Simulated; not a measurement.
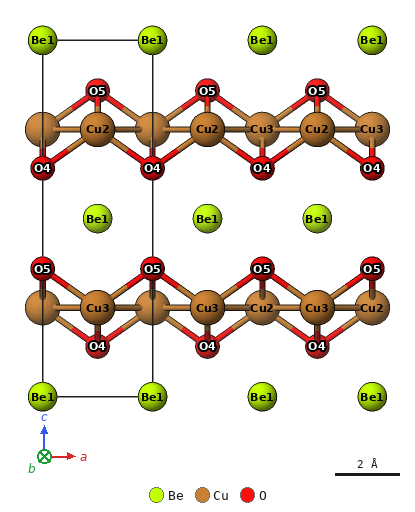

Starting structure of crystalline BeCu₂O₂ (built on the BaCu2S2-139 type type). A ball-and-stick model of the conventional cell (2 times the calculation's cell), repeated 3 × 1 × 1 with one cell outlined, seen along the b axis. Lengths and directions refer to the drawn axes.

All numbers below come from DFT, PBEsol, plane waves, PAW.

The input:
```yaml
crystal:
  lattice:
    - [-1.74328681, 1.74328681, 5.65175646]
    - [1.74328681, -1.74328681, 5.65175646]
    - [1.74328681, 1.74328681, -5.65175646]
  atoms:
    - { symbol: Be, position: [0.0, 0.0, 0.0] }
    - { symbol: Cu, position: [0.75, 0.25, 0.5] }
    - { symbol: Cu, position: [0.25, 0.75, 0.5] }
    - { symbol: O, position: [0.64101112, 0.64101112, 0.0] }
    - { symbol: O, position: [0.35898888, 0.35898888, 0.0] }
kpoints:
  mp_grid: { grid: [8, 8, 8] }
hamiltonian:
  xc: pbesol
scf:
  occupations: { method: fermi_dirac, width: 0.03 }
relax:
  f_tol: 0.01
  cell: {}
  max_steps: 120
```

Run as
```bash
dft run input.yaml --threads 2 --pin off --max-ram 2211MiB --backend cpu --events-out ev --progress --plain --runs-dir out
```

Question: Predict the outcome.

Answer: The largest moves relative to the cell, 0.36 Å, are those of O4 and O5. O4 goes along −c. Cu and Be stay in place. The volume changes by −25.3 %, with a = b 3.487 → 3.102 Å (−11.0 %), c 11.304 → 10.676 Å (−5.6 %). Among the contacts that change: Cu2–Cu3 2.465 → 2.193 Å, Cu2–O4 2.135 → 2.171 Å. Bond angles that change, for instance: Cu2–O4–Cu2 109.5° → 91.2°, Cu2–O4–Cu3 70.5° → 60.7°. The space group stays I4/mmm (No. 139). After 10 accepted moves (13 points after the start) the energy has fallen by 243 meV per atom. Largest force component: 0.12 eV/Å at the start, 0.00026 eV/Å at the end. Pressure: −13.64 GPa at the start and −0.01 GPa at the end. The line search rejected the trial step at point 7 of the run, counted from 0. At 2 points the geometry stayed and the basis and grid were re-selected for the new cell (energy shift of 3.7 meV per atom at most each time). Cost: 41 s on 2 threads of Arm Neoverse V2, on a shared host, peak memory 0.41 GiB.

History of the run:

| step | E − E(0), meV/atom | largest force component, eV/Å | pressure, GPa | volume, Å³/atom | note |
| --- | --- | --- | --- | --- | --- |
| 0 | 0.00 | 0.1182 | -13.64 | 13.741 |  |
| 1 | -100.56 | 0.3414 | -10.54 | 12.576 |  |
| 2 | -189.98 | 0.6104 | -5.04 | 11.323 |  |
| 3 | -222.26 | 0.0073 | 2.90 | 10.235 |  |
| 4 | -226.53 | 0.3260 | 0.67 | 10.461 |  |
| 5 | -232.78 | 0.4262 | 0.63 | 10.435 |  |
| 6 | -239.92 | 0.4488 | 0.90 | 10.368 |  |
| 7 | -239.51 | 0.1291 | 1.37 | 10.190 | rejected |
| 8 | -245.64 | 0.1774 | -1.17 | 10.368 |  |
| 9 | -246.50 | 0.0129 | 0.08 | 10.302 |  |
| 10 | -246.47 | 0.0003 | 0.00 | 10.310 |  |
| 11 | -242.74 | 0.0062 | -0.52 | 10.310 | same geometry, new basis |
| 12 | -242.96 | 0.0002 | 0.01 | 10.271 |  |
| 13 | -242.81 | 0.0003 | -0.01 | 10.271 | same geometry, new basis |

The structure at the end:

```
Be Cu O
1.0
    -1.55087    1.55087    5.33783
     1.55087   -1.55087    5.33783
     1.55087    1.55087   -5.33783
Be Cu O
1 2 2
Cartesian
  1.5509 1.5509 5.3378
  0.0000 1.5509 2.6689
  1.5509 0.0000 2.6689
  1.5509 1.5509 1.1493
  1.5509 1.5509 -1.1493
```

The end point in the same view:

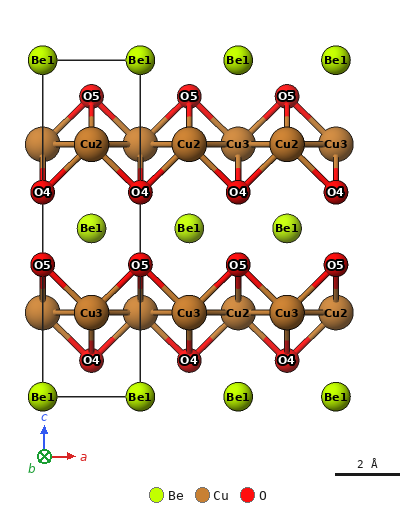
